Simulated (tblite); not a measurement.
## C6H8N2O: saddle-point search

- system: C6H8N2O (2-methoxy-3-methylpyrazine), SMILES COc1nccnc1C
- method: GFN2-xTB saddle search (eigenvector following) and harmonic vibrations, gas phase (tblite 0.8.0)

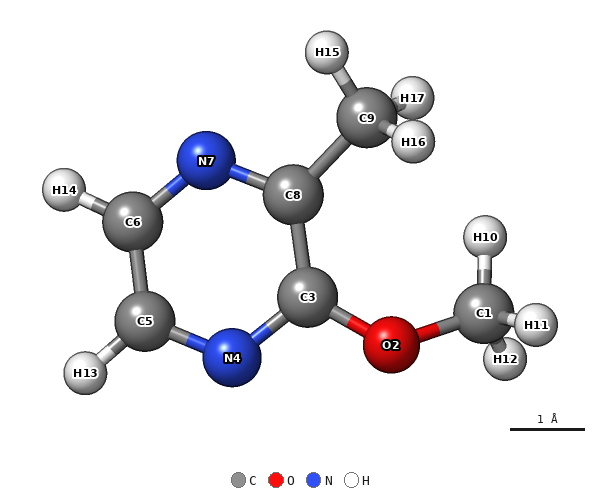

Figure 1. The starting structure (ball-and-stick view, seen at a tilt; atoms are numbered from 1 in the order of the input).

**Input**
```
{"job": {"xc": "GFN2-xTB", "basis": "xTB", "kind": "saddle"}, "charge": 0, "multiplicity": 1}
C      2.446709    -0.418426    -0.036123
O      1.355688    -0.961190     0.681233
C      0.072278    -0.696108     0.353629
N     -0.729185    -1.729664     0.578312
C     -2.018807    -1.614550     0.309514
C     -2.524160    -0.451547    -0.243560
N     -1.748917     0.612124    -0.389231
C     -0.465784     0.540972    -0.071469
C      0.265911     1.849635    -0.125584
H      2.192350     0.468136    -0.610431
H      3.215924    -0.172065     0.697193
H      2.837971    -1.179202    -0.719163
H     -2.634573    -2.470457     0.547038
H     -3.556375    -0.337765    -0.540921
H     -0.468352     2.644317    -0.015219
H      1.000612     1.923762     0.672788
H      0.758710     1.992028    -1.088003
```

The first line tells a small driver script what to run in tblite; the rest is the geometry in Å.

Run on 1 CPU thread, shared host.

Launch command:
```bash
OMP_NUM_THREADS=1 python <driver script> task.json out
```

**Output**
```
step      E/eV     max force
  0    -729.71006   0.0383
  1    -729.71979   0.1315
  2    -729.71277   0.0415
  3    -729.71635   0.0344
  4    -729.71999   0.0965
  5    -729.71761   0.0292
  6    -729.72006   0.0291
  7    -729.72264   0.0402
  8    -729.72491   0.0476
  9    -729.72699   0.0505
 10    -729.72906   0.0476
 11    -729.73214   0.0374
 12    -729.73500   0.0893
 13    -729.73361   0.0215
 14    -729.73509   0.0295
 15    -729.73640   0.0332
 16    -729.73759   0.0169
 17    -729.73870   0.0342
 18    -729.73910   0.0388
 19    -729.73917   0.0090
 20    -729.73897   0.0924
 21    -729.73919   0.0033
lowest wavenumbers (cm-1): -113.0 89.2 99.8 173.5 232.9 256.6
```

**Trajectory as extended XYZ (Å, eV, eV/Å), 6 of the 12 frames kept, from step=0 to step=21**
```
17
Properties=species:S:1:pos:R:3:forces:R:3 step=0 energy=-729.71006
C     2.4467   -0.4184   -0.0361   -0.0020  -0.0070   0.0010
O     1.3557   -0.9612    0.6812    0.0010   0.0290   0.0250
C     0.0723   -0.6961    0.3536    0.0030  -0.0010   0.0080
N    -0.7292   -1.7297    0.5783    0.0040   0.0030  -0.0120
C    -2.0188   -1.6145    0.3095    0.0130  -0.0010  -0.0130
C    -2.5242   -0.4515   -0.2436    0.0100   0.0040  -0.0010
N    -1.7489    0.6121   -0.3892   -0.0060  -0.0030   0.0060
C    -0.4658    0.5410   -0.0715   -0.0020   0.0120   0.0060
C     0.2659    1.8496   -0.1256   -0.0020   0.0020   0.0050
H     2.1924    0.4681   -0.6104   -0.0060  -0.0180  -0.0200
H     3.2159   -0.1721    0.6972    0.0110   0.0040  -0.0150
H     2.8380   -1.1792   -0.7192   -0.0190  -0.0280   0.0150
H    -2.6346   -2.4705    0.5470    0.0100  -0.0080  -0.0180
H    -3.5564   -0.3378   -0.5409   -0.0030   0.0020   0.0070
H    -0.4684    2.6443   -0.0152   -0.0050   0.0050  -0.0010
H     1.0006    1.9238    0.6728   -0.0030   0.0080   0.0030
H     0.7587    1.9920   -1.0880   -0.0020  -0.0030   0.0040
17
Properties=species:S:1:pos:R:3:forces:R:3 step=3 energy=-729.71635
C     2.4415   -0.4236   -0.0423    0.0050   0.0040  -0.0070
O     1.3556   -0.9436    0.6995    0.0010   0.0230   0.0220
C     0.0723   -0.6912    0.3591    0.0000   0.0050   0.0070
N    -0.7241   -1.7313    0.5680    0.0040   0.0010  -0.0050
C    -2.0135   -1.6176    0.2962    0.0070  -0.0020  -0.0090
C    -2.5231   -0.4485   -0.2395    0.0040   0.0010   0.0000
N    -1.7507    0.6183   -0.3784   -0.0030   0.0010   0.0040
C    -0.4671    0.5461   -0.0631   -0.0020   0.0060   0.0050
C     0.2676    1.8526   -0.1159   -0.0010   0.0030   0.0030
H     2.1706    0.4212   -0.6714    0.0020  -0.0340  -0.0050
H     3.2041   -0.1178    0.6764   -0.0050   0.0030  -0.0270
H     2.8490   -1.2180   -0.6764   -0.0180  -0.0090   0.0220
H    -2.6260   -2.4799    0.5184    0.0080  -0.0080  -0.0180
H    -3.5573   -0.3328   -0.5293   -0.0010  -0.0010   0.0040
H    -0.4655    2.6495   -0.0142    0.0010   0.0050   0.0060
H     0.9973    1.9259    0.6872    0.0030   0.0020  -0.0010
H     0.7693    1.9906   -1.0742   -0.0050   0.0000   0.0010
17
Properties=species:S:1:pos:R:3:forces:R:3 step=7 energy=-729.72264
C     2.4358   -0.4269   -0.0444    0.0050   0.0050  -0.0090
O     1.3539   -0.9261    0.7186    0.0020   0.0220   0.0090
C     0.0711   -0.6864    0.3646   -0.0010   0.0020   0.0090
N    -0.7193   -1.7347    0.5529    0.0050   0.0040  -0.0020
C    -2.0084   -1.6219    0.2782    0.0030  -0.0010  -0.0070
C    -2.5239   -0.4437   -0.2310    0.0020  -0.0020   0.0000
N    -1.7547    0.6268   -0.3613   -0.0020  -0.0010   0.0030
C    -0.4695    0.5517   -0.0529   -0.0010   0.0040   0.0040
C     0.2715    1.8540   -0.1098    0.0000   0.0030   0.0030
H     2.1478    0.3659   -0.7319    0.0020  -0.0400   0.0040
H     3.1851   -0.0534    0.6567   -0.0120   0.0020  -0.0310
H     2.8677   -1.2524   -0.6203   -0.0150   0.0030   0.0250
H    -2.6164   -2.4934    0.4769    0.0080  -0.0020  -0.0150
H    -3.5612   -0.3248   -0.5089    0.0020  -0.0020   0.0000
H    -0.4555    2.6555   -0.0020    0.0040   0.0030   0.0080
H     1.0091    1.9213    0.6864    0.0040  -0.0020  -0.0020
H     0.7668    1.9886   -1.0718   -0.0050   0.0020   0.0020
17
Properties=species:S:1:pos:R:3:forces:R:3 step=13 energy=-729.73361
C     2.4177   -0.4420   -0.0495   -0.0020  -0.0030   0.0000
O     1.3511   -0.8554    0.7856    0.0060   0.0160  -0.0090
C     0.0688   -0.6623    0.3928    0.0000  -0.0010   0.0070
N    -0.7018   -1.7302    0.5388    0.0020   0.0040   0.0020
C    -1.9878   -1.6303    0.2417    0.0020  -0.0010  -0.0010
C    -2.5185   -0.4423   -0.2275    0.0020  -0.0010  -0.0030
N    -1.7632    0.6409   -0.3386    0.0000  -0.0020  -0.0020
C    -0.4780    0.5705   -0.0290    0.0000   0.0010   0.0020
C     0.2753    1.8637   -0.0936    0.0010   0.0020   0.0040
H     2.1016    0.2466   -0.8317   -0.0040  -0.0210   0.0020
H     3.1684    0.0366    0.5820   -0.0090   0.0000  -0.0190
H     2.8576   -1.3284   -0.5179   -0.0070   0.0040   0.0140
H    -2.5818   -2.5212    0.3901    0.0040   0.0020  -0.0020
H    -3.5591   -0.3289   -0.4953    0.0030  -0.0030  -0.0060
H    -0.4338    2.6765    0.0432    0.0020   0.0010   0.0070
H     1.0398    1.9095    0.6781    0.0010  -0.0020   0.0010
H     0.7438    1.9967   -1.0691   -0.0020   0.0030   0.0040
17
Properties=species:S:1:pos:R:3:forces:R:3 step=17 energy=-729.73870
C     2.3953   -0.4607   -0.0711    0.0030   0.0060   0.0010
O     1.3546   -0.7937    0.8323    0.0130   0.0130  -0.0230
C     0.0687   -0.6378    0.4273    0.0000   0.0020   0.0040
N    -0.6893   -1.7139    0.5652   -0.0070   0.0030  -0.0020
C    -1.9693   -1.6291    0.2357    0.0020   0.0040  -0.0010
C    -2.5009   -0.4509   -0.2579    0.0010  -0.0040   0.0000
N    -1.7583    0.6426   -0.3562    0.0080  -0.0030   0.0010
C    -0.4811    0.5864   -0.0125   -0.0060   0.0010   0.0000
C     0.2761    1.8770   -0.0600   -0.0010   0.0010   0.0010
H     2.0434    0.1344   -0.9146    0.0040  -0.0210   0.0250
H     3.1559    0.0962    0.4804   -0.0210  -0.0170  -0.0210
H     2.8353   -1.3874   -0.4532   -0.0050   0.0170   0.0100
H    -2.5576   -2.5249    0.3759    0.0010   0.0000   0.0000
H    -3.5349   -0.3546   -0.5575    0.0090  -0.0020   0.0000
H    -0.4231    2.6930    0.1049    0.0010  -0.0010   0.0020
H     1.0530    1.8974    0.7002   -0.0020   0.0000   0.0000
H     0.7322    2.0259   -1.0388   -0.0010   0.0010   0.0030
17
Properties=species:S:1:pos:R:3:forces:R:3 step=21 energy=-729.73919
C     2.3867   -0.4699   -0.0806    0.0000  -0.0010   0.0010
O     1.3570   -0.7701    0.8461    0.0010   0.0010  -0.0030
C     0.0692   -0.6274    0.4396    0.0000   0.0000   0.0010
N    -0.6837   -1.7068    0.5749    0.0000   0.0010   0.0000
C    -1.9613   -1.6281    0.2341    0.0000   0.0000   0.0000
C    -2.4931   -0.4543   -0.2690    0.0000   0.0000   0.0000
N    -1.7561    0.6435   -0.3625    0.0000   0.0000   0.0000
C    -0.4823    0.5936   -0.0058    0.0000   0.0000   0.0000
C     0.2750    1.8837   -0.0461    0.0000   0.0000   0.0000
H     2.0206    0.0886   -0.9421    0.0000   0.0000   0.0010
H     3.1505    0.1124    0.4372   -0.0010  -0.0010   0.0000
H     2.8269   -1.4085   -0.4304   -0.0010   0.0010   0.0010
H    -2.5473   -2.5258    0.3722    0.0000   0.0000   0.0000
H    -3.5238   -0.3652   -0.5814    0.0000   0.0000   0.0000
H    -0.4229    2.7003    0.1209    0.0000   0.0000   0.0000
H     1.0503    1.8985    0.7158    0.0000   0.0000   0.0000
H     0.7343    2.0356   -1.0228    0.0000   0.0000   0.0000
```

**Key numbers**

- outcome: converged
- total energy: −729.7392 eV
- point group: C1
- wall time: 9.1 s
- peak memory: 0.2 GiB

Hardware: one thread of Intel Xeon Platinum 8259CL. The machine was shared with other jobs.
